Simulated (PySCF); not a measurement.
Input

```
{"job": {"kind": "uv", "xc": "B3LYP", "basis": "def2-SVPD", "nstates": 8, "ntriplets": 3}, "charge": 0, "multiplicity": 1}
C     -1.592700     0.640216     0.928287
C     -1.740162    -0.165425    -0.359491
N     -0.763354    -1.229867    -0.506394
Ge     0.938133    -0.879514    -1.048403
Ge     2.287987     0.629938     0.308468
Cl     4.348051     0.544356    -0.109478
H     -0.608807     1.112096     0.969994
H     -2.352556     1.416066     0.978479
H     -1.701955    -0.008617     1.795579
H     -2.741636    -0.608404    -0.397845
H     -1.630705     0.496743    -1.222839
H     -0.834003    -1.873828     0.272224
H      1.556441    -2.250189    -1.173732
H      0.761628    -0.321567    -2.442960
H      2.162476     0.399229     1.820160
H      1.903564     2.107710     0.176540
```

Run with:

```sh
OMP_NUM_THREADS=1 python probes_run.py task.json out
```

Geometry: GFN2-xTB.

Computed with B3LYP/def2-SVPD, SCF density, gas phase (PySCF 2.14.0).

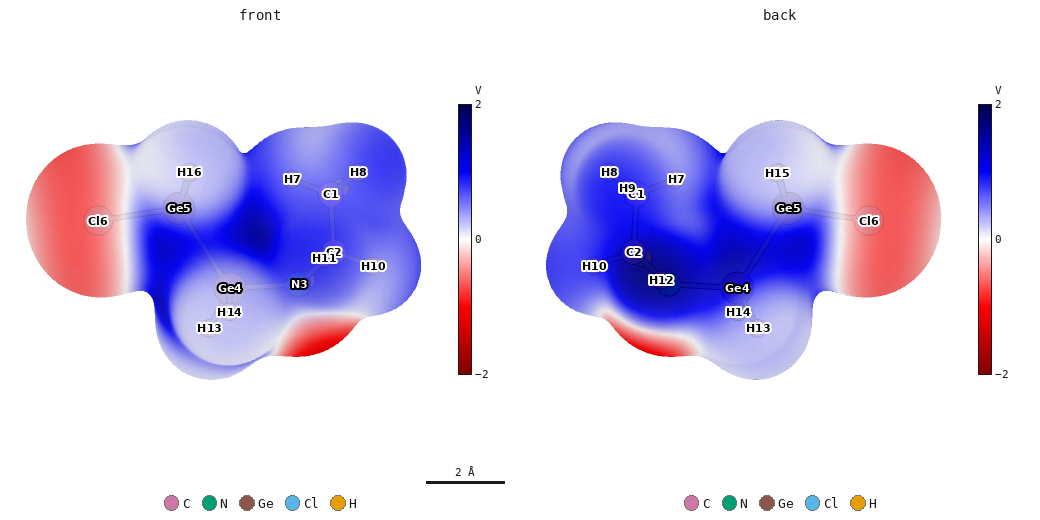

C$_{2}$H$_{10}$ClGe$_{2}$N (SMILES CC[NH][GeH2][GeH2][Cl]). The molecular electrostatic potential painted on the density surface at 0.002 e/bohr³, seen from the front and from behind; the colour scale runs from red (negative) to blue (positive).

> Which sites attract a positive test charge, and which a negative one?

A positive charge is drawn to the negative regions and a negative charge to the positive ones. The most negative region (about −1.1 V) lies over N3, the most positive (about +1.6 V) over H12. N3 is a likely acceptor of a hydrogen bond.

Timing: the TDDFT B3LYP/def2-SVPD run behind this (16 atoms in its input) took 2.8 min (wall time) on one thread of Intel Xeon at 2.5 GHz, with a peak memory of 0.98 GiB. The host was shared with other jobs.
